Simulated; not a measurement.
## GeH2 (model cell, started as rutile), mode at q = (-0.5, -0.5, -0.5) of 785.9i cm⁻¹, pattern of space group no. 74: energy from the parent against largest atomic shift, fitted and tested on a withheld row

System: GeH2 (model cell, started as rutile), mode at q = (-0.5, -0.5, -0.5) of 785.9i cm⁻¹, pattern of space group no. 74, 4 Ge and 8 H in the cell. Cell as run: a = 5.403, b = 5.403, c = 5.403 Å, angles 111.2, 68.8, 74.0°, 12 atoms. From the study “GeH2 (model cell, started as rutile): a soft mode frozen in”.

Method: DFT PBEsol, scalar-relativistic, plane waves, PAW. Settings shared by all rows: cutoff 420 eV, Methfessel-Paxton occupations, smearing width 0.15 eV. Each path keeps the symmetry of its pattern, so a lower phase may lie along a pattern not tried. The q mesh stands for a supercell only 6.5 Å across, so branches between the solved wavevectors are rough. The starting cell was built on a prototype and not taken from a measurement, so the phase need not exist.

Results; the value marked ? is withheld:

| largest atomic shift (Å) | energy from the parent (meV/atom) |
| --- | --- |
| 0 | 0.00 |
| 0.04 | -0.51 |
| 0.08 | -1.93 |
| 0.14 | -5.56 |
| 0.22 | -12.09 |
| 0.32 | ? |
| 0.45 | -15.06 |
| 0.6 | 21.84 |

Fit the rows given and predict the energy from the parent at largest atomic shift = 0.32 Å.

**Law.** Measured from the parent, where it is zero, the energy is expanded in even powers of the amplitude, as for a mode whose two signs are alike. In symbols, E = c2 u² + c4 u⁴ + c6 u⁶, with energy from the parent in meV/atom.

**Fit.** Least squares on 6 rows gives c2 = -312.737, c4 = 1356.83 and c6 = -887.775.

| largest atomic shift (Å) | computed | fit | computed − fit |
| --- | --- | --- | --- |
| 0.04 | -0.51 | -0.497 | -0.013 |
| 0.08 | -1.93 | -1.946 | 0.016 |
| 0.14 | -5.56 | -5.615 | 0.055 |
| 0.22 | -12.09 | -12.059 | -0.031 |
| 0.45 | -15.06 | -15.063 | 0.003 |
| 0.6 | 21.84 | 21.840 | 0.000 |

The quadratic term is negative, so the parent is unstable along this mode; the fit's minimum lies at u = 0.364 Å, 19.7 meV/atom down.

**Prediction.** At largest atomic shift = 0.32 Å the law predicts -18.750 meV/atom. The computed value is -18.76 meV/atom, 0.010 below the prediction (0.1 % of it). The row lies between fitted rows, so this is an interpolation. The miss is smaller than the rms residual of the fit, 0.027.

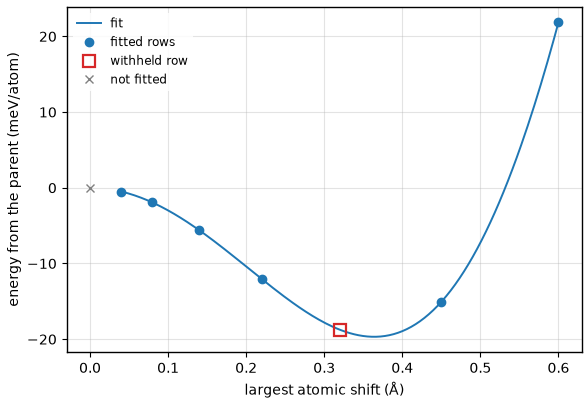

The rows, the fitted law and the withheld row.

Wall times in the study that this comes from, which may hold more runs than are used here (PBEsol, GeH2, cutoff 420 eV), all on 8 threads of Arm Neoverse V2, shared host:

| run | atoms | charge | k-mesh | q-mesh | runs | wall time |
| --- | --- | --- | --- | --- | --- | --- |
| SCF | 6 | 0 | 4×4×6 | – | 1 | 0.73 s |
| cell relaxation | 6 | 0 | 4×4×6 | – | 1 | 5.7 s |
| cell relaxation | 6 | 0 | 8×8×10 | – | 2 | 4.3 to 6.3 s each |
| SCF | 6 | 0 | 8×8×10 | – | 1 | 1.9 s |
| DFPT phonons | 6 | 0 | 8×8×10 | 2×2×2 | 1 | 88 s |
| SCF | 12 | 0 | 8×8×6 | – | 25 | 2.2 to 15 s each |
| cell relaxation | 12 | 0 | 8×8×6 | – | 4 | 26 to 52 s each |
| cell relaxation | 12 | -1 | 8×8×6 | – | 1 | 56 s |
| SCF | 12 | 0 | 8×8×8 | – | 9 | 2.2 to 3.6 s each |

[Hosts, paths, dates, database ids (printed as entryN), source tags and the programs' standing remarks are cut or masked in the printed files.]
